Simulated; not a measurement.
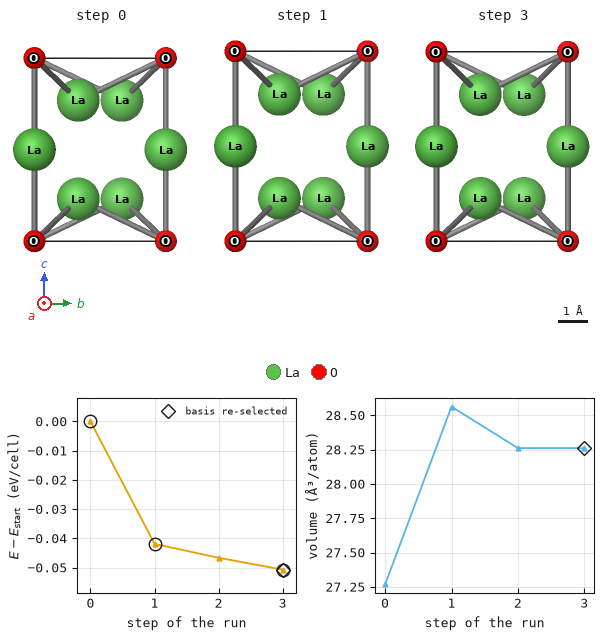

Frames of a relaxation of solid La5O (a generated structure, set up in P6/mmm) (coarse preliminary run), marked on the history of the run. Style: ball-and-stick. Shown: the cell of the calculation, along the a axis.

Method: DFT PBE, scalar-relativistic, plane waves, PAW. (plane-wave cutoff 420 eV; k-point mesh 6 × 6 × 4; occupations gaussian; smearing width 0.1 eV; no spin polarisation; cell and atoms relaxed; force threshold 0.04 eV/Å; at most 70 steps)

### Describe the path.

Over 2 accepted moves (3 points after the start) the energy falls by 50.7 meV per cell of the calculation. Largest force component: 0.062 eV/Å at the start, 0.0059 eV/Å at the end. Pressure: 1.42 GPa at the start and −0.10 GPa at the end. At 1 point the geometry stayed and the basis and grid were re-selected for the new cell (energy shift of 4.0 meV per cell of the calculation at most each time). The largest moves relative to the cell, 0.032 Å, are those of La atoms. O stays in place. The drawn cell changes as follows: a = b 5.389 → 5.394 Å (+0.1 %), c 6.505 → 6.728 Å (+3.4 %); the volume changes by +3.6 %. Among the contacts that change: La–La 3.501 → 3.686 Å, La–O 3.252 → 3.364 Å, La–La 3.570 → 3.619 Å, La–La 3.003 → 3.042 Å. The space group stays P6/mmm (No. 191). Energy changes below include the shifts from bases selected anew. From step 0 to 1: La atoms move most (0.03 Å), volume +4.8 %, energy −41.9 meV per cell of the calculation. From step 1 to 3: volume −1.1 %, energy −8.8 meV per cell of the calculation.

Run time: the PBE cell relaxation behind this (6 atoms in its input) took 1.7 min of wall time on one thread of Intel Xeon at 2.5 GHz (Skylake/Cascade Lake), with a peak memory of 0.5 GiB. Launch command: `dft run input.yaml --threads 1 --pin off --max-ram 2560MiB --backend cpu --events-out ev --progress --plain --runs-dir out`. The host was shared with other jobs. The program was a development build.
